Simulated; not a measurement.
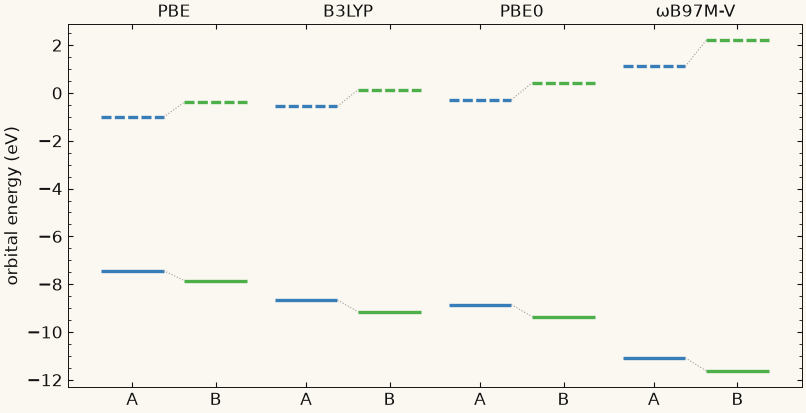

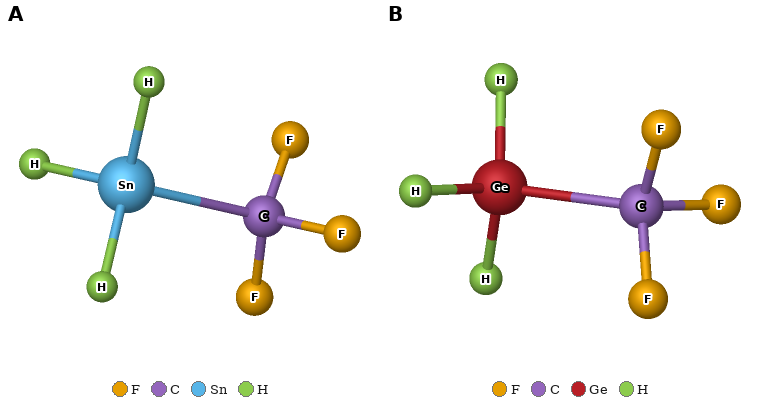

One change: A, CH₃F₃Sn (SMILES F[C](F)(F)[SnH3]), becomes B, CH₃F₃Ge (SMILES F[C](F)(F)[GeH3]). SnH₃ on C is replaced by GeH₃. HOMO (solid) and LUMO (dashed) computed in def2-TZVPP at PBE0-D4/def2-TZVP geometries, both minima by their frequencies, gas phase. Empty levels above zero depend strongly on the basis.

> What does the change do to HOMO and LUMO?

PBE: the HOMO falls by 0.42 eV, the LUMO rises by 0.63 eV, and the separation goes from 6.42 to 7.47 eV. B3LYP: the HOMO falls by 0.50 eV, the LUMO rises by 0.70 eV, and the separation goes from 8.10 to 9.31 eV. PBE0: the HOMO falls by 0.51 eV, the LUMO rises by 0.72 eV, and the separation goes from 8.57 to 9.79 eV. ωB97M-V: the HOMO falls by 0.54 eV, the LUMO rises by 1.09 eV, and the separation goes from 12.19 to 13.82 eV.

> Do the functionals agree on the effect?

They agree on the direction for both levels; the HOMO shift lies between −0.54 and −0.42 eV and the LUMO shift between 0.63 and 1.09 eV, while the separations themselves differ by up to 6.4 eV between functionals.

Note: core potentials past krypton; spin-orbit coupling is left out, and with Sn it can shift these values.
